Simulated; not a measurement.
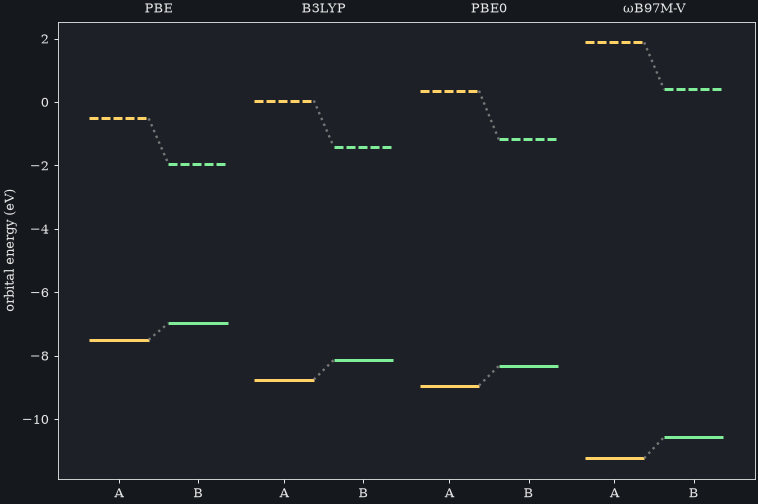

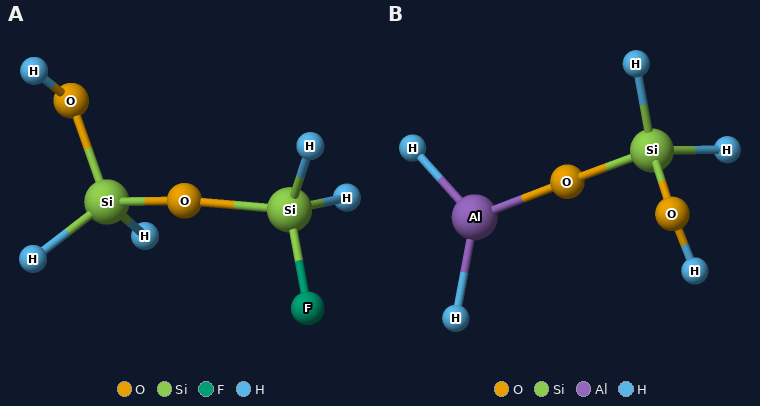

One change: A, Si₂H₅O₂F (SMILES O[SiH2]O[SiH2]F), becomes B, AlSiH₅O₂ (SMILES O[SiH2][O][AlH2]). SiH₂F (bound through Si) on O is replaced by AlH₂. HOMO (solid) and LUMO (dashed) computed in def2-TZVPP at PBE0-D4/def2-TZVP geometries, both minima by their frequencies, gas phase. Empty levels above zero depend strongly on the basis.

What does the change do to HOMO and LUMO?

Answer. PBE: the HOMO rises by 0.53 eV, the LUMO falls by 1.44 eV, and the separation goes from 6.98 to 5.01 eV. B3LYP: the HOMO rises by 0.62 eV, the LUMO falls by 1.46 eV, and the separation goes from 8.80 to 6.73 eV. PBE0: the HOMO rises by 0.62 eV, the LUMO falls by 1.54 eV, and the separation goes from 9.30 to 7.14 eV. ωB97M-V: the HOMO rises by 0.67 eV, the LUMO falls by 1.48 eV, and the separation goes from 13.11 to 10.97 eV.

Do the functionals agree on the effect?

Answer. They agree on the direction for both levels; the HOMO shift lies between 0.53 and 0.67 eV and the LUMO shift between −1.54 and −1.44 eV, while the separations themselves differ by up to 6.1 eV between functionals.

Caveats: one conformer of each flexible molecule.
